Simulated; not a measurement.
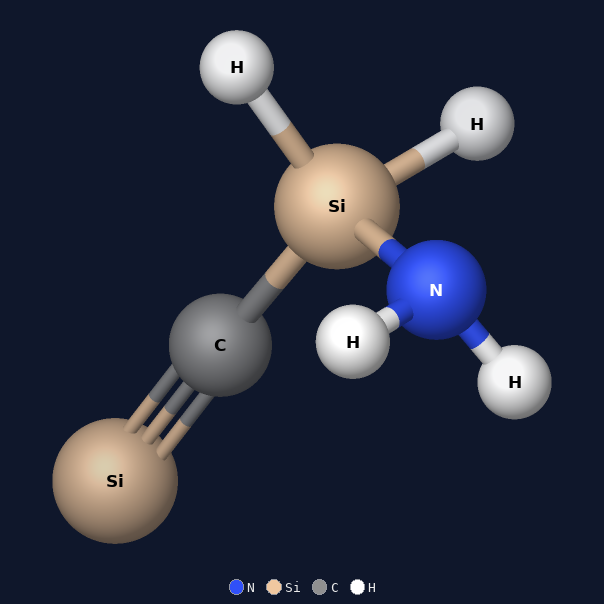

State: charge −1, singlet. The geometry was computed by an optimisation with PBE0-D4/def2-TZVPD. No frequency run is at hand to confirm it as a minimum. Method: RKS PBE0-D4/def2-TZVPPD.

Question: What is the HOMO energy (Kohn–Sham orbital)?

Answer: −1.19 eV.

Question: What is the dispersion correction?

Answer: −18.4 kJ/mol.

Timing: the PBE0-D4/def2-TZVPPD run behind this (8 atoms in its input) took 4.2 s of wall time on 2 threads of Arm Neoverse V2. The host was shared, so the time is rough. The program was a development build.
